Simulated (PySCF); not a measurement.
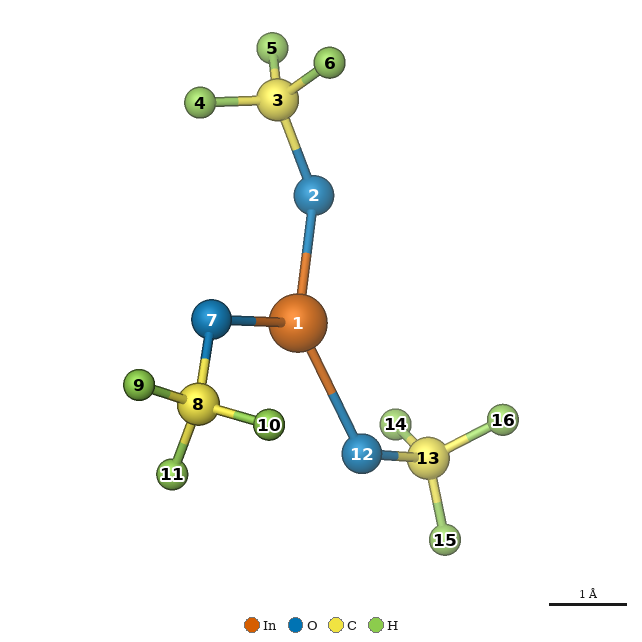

Orthographic view. Depth is shown by fading: the farther an atom, the more it takes the colour of the background. The geometry was computed by an optimisation with PBE0-D3(BJ)/def2-SVP. No frequency run is at hand to confirm it as a minimum.

List the bonded neighbours of every atom.

In1: O2, O7, O12
O2: In1, C3
C3: O2, H4, H5, H6
O7: In1, C8
C8: O7, H9, H10, H11
O12: In1, C13
C13: O12, H14, H15, H16
(terminal hydrogens appear only as neighbours)

Time and hardware: the PBE0-D3(BJ)/def2-SVP geometry optimisation behind this (16 atoms in its input) took 4.9 min of wall time on one thread of Intel Xeon at 2.5 GHz, with a peak memory of 0.6 GiB. The host was shared with other jobs.
